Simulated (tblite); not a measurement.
```xyz
7
charge 0, multiplicity 1
P     1.2799   -0.1237    0.8689
Ge   -0.7729    0.1740   -0.0922
H     1.9417    0.5399   -0.1563
H     1.4669   -1.3618    0.2674
H    -1.8063   -0.6795    0.5778
H    -1.2394    1.5888    0.0677
H    -0.8666   -0.1327   -1.5603
```

Describe the molecule in this file.

It has 7 atoms: 1 germanium, 5 hydrogen and 1 phosphorus (GeH5P). As SMILES it reads `[PH2][GeH3]`. The point group is Cs. Coordination: 1 P trigonal pyramidal; 1 Ge tetrahedral.

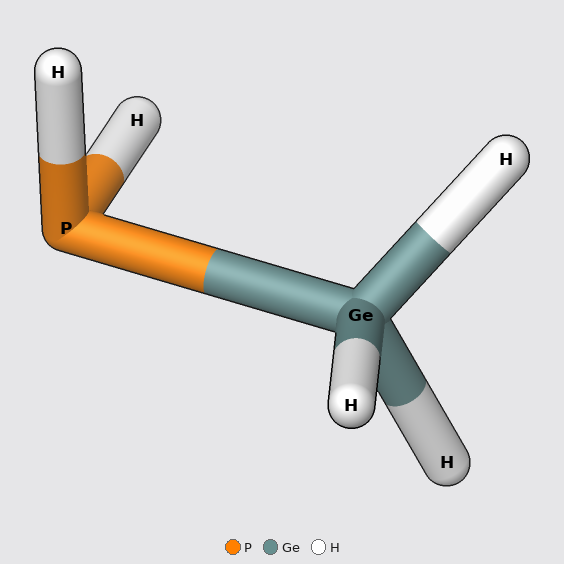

The picture comes from a calculation with tblite.

Timing: the GFN2-xTB harmonic vibrations run behind this (7 atoms in its input) took 0.06 s (wall time) on one thread of Arm Neoverse V2, with a peak memory of 0.18 GiB. The host was shared with other jobs, which can slow a run.
